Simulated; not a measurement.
# Two runs on C2H2BSi

System: C2H2BSi, charge +1.
Method of the first run: RKS PBE-D4/def2-TZVPP.

The geometry comes from this level: PBE0-D4/def2-TZVP. Text and figures count atoms from 1; the logs count them from 0 in places.

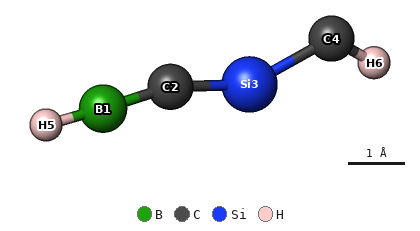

Figure 1. The structure as given in the input (ball-and-stick view, seen at a tilt; atoms are numbered from 1 in the order of the input). Bond lengths as drawn: B–C 1.39 Å, B–H 1.17 Å, C–H 1.10 Å and C–Si 1.65 to 1.77 Å.

## The input, the first run
```yaml
crystal:
  periodic: [false, false, false]
  atoms:
    - {symbol: B, position_ang: [1.699517, 0.137128, -1.460074]}
    - {symbol: C, position_ang: [0.634549, 0.186606, -0.568356]}
    - {symbol: Si, position_ang: [-0.555284, -0.209575, 0.505130]}
    - {symbol: C, position_ang: [-1.899147, 0.229978, 1.567106]}
    - {symbol: H, position_ang: [2.594196, 0.135918, -2.216176]}
    - {symbol: H, position_ang: [-2.473831, -0.480053, 2.172370]}
basis:
  gaussian: {orbitals: def2-TZVPP}
total_charge: 1
hamiltonian: {xc: pbe, dispersion: d4}
```

Command:
```bash
dft run in.yaml --threads 2 --pin off --events-out ev --progress --plain --max-ram 4352MiB
```

Hardware: 2 threads of Arm Neoverse V1, 23 GiB of memory available, shared host.

## Output (the first run)
```
Functional definition: PBE
  parameter kappa = 0.804
  parameter beta = 0.06672455060314922
  exchange = pbe_x(kappa = kappa, mu = beta*pi^2/3)
  correlation = pbe_c(beta = beta)
935 factors; their error is unknown
mean field evaluation 1: about -10612.0046 eV, gradient 1.0e2 eV
mean field evaluation 2: about -10436.0488 eV, gradient 1.7e2 eV
mean field evaluation 4: about -10637.3720 eV, gradient 1.6e1 eV
mean field evaluation 8: about -10638.3310 eV, gradient 2.8e0 eV
mean field evaluation 16: about -10638.3370 eV, gradient 1.9e-2 eV
mean field evaluation 32: about -10638.0645 eV, gradient 2.5e0 eV
mean field -10638.33699173 eV, -390.9516735224 hartree, gradient 3.9e-5 eV, S^2 0.000000; 3 other end points of the search recorded, 0 dependent functions left out
reference -10638.33703291 eV, -390.9516750355 hartree; 16, 16 occupied and 147, 147 virtual orbitals, 935 factors
Total energy: -10638.44928310 eV, -390.9558001540 hartree
```

The input of the second run differs as follows (lines with − go, lines with + come):
```diff
-    - {symbol: B, position_ang: [1.699517, 0.137128, -1.460074]}
-    - {symbol: C, position_ang: [0.634549, 0.186606, -0.568356]}
-    - {symbol: Si, position_ang: [-0.555284, -0.209575, 0.505130]}
-    - {symbol: C, position_ang: [-1.899147, 0.229978, 1.567106]}
-    - {symbol: H, position_ang: [2.594196, 0.135918, -2.216176]}
-    - {symbol: H, position_ang: [-2.473831, -0.480053, 2.172370]}
+    - {symbol: B, position_ang: [1.699576, 0.136822, -1.460027]}
+    - {symbol: C, position_ang: [0.634800, 0.185871, -0.568109]}
+    - {symbol: Si, position_ang: [-0.555613, -0.209993, 0.504865]}
+    - {symbol: C, position_ang: [-1.899038, 0.230337, 1.566964]}
+    - {symbol: H, position_ang: [2.594185, 0.136192, -2.216226]}
+    - {symbol: H, position_ang: [-2.473909, -0.479230, 2.172534]}
```

Predict how the results change.

The energy is the same within 0.01 kcal/mol.

## Output (the second run)
```
Functional definition: PBE
  parameter kappa = 0.804
  parameter beta = 0.06672455060314922
  exchange = pbe_x(kappa = kappa, mu = beta*pi^2/3)
  correlation = pbe_c(beta = beta)
935 factors; their error is unknown
mean field evaluation 1: about -10612.0034 eV, gradient 1.0e2 eV
mean field evaluation 2: about -10436.0518 eV, gradient 1.7e2 eV
mean field evaluation 4: about -10637.3739 eV, gradient 1.6e1 eV
mean field evaluation 8: about -10638.3371 eV, gradient 2.7e0 eV
mean field evaluation 16: about -10638.3370 eV, gradient 2.0e-2 eV
mean field evaluation 32: about -10637.8235 eV, gradient 8.4e0 eV
mean field -10638.33702018 eV, -390.9516745677 hartree, gradient 2.1e-5 eV, S^2 0.000000; 5 other end points of the search recorded, 0 dependent functions left out
reference -10638.33706135 eV, -390.9516760809 hartree; 16, 16 occupied and 147, 147 virtual orbitals, 935 factors
Total energy: -10638.44931202 eV, -390.9558012170 hartree
```

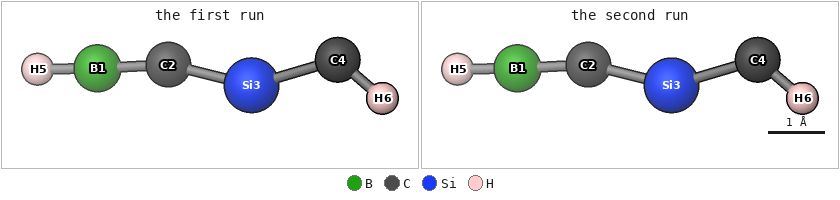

Figure 2. The two input geometries at one scale (ball-and-stick view, seen at a tilt). The atoms keep their places after the best rigid fit (all moves are under 0.005 Å).

## The two runs side by side

```csv
quantity,the first run,the second run
outcome,converged,converged
total energy (hartree),−390.955800,−390.955801
basis functions,163,163
wall time (shared host),3 s,4.2 s
```
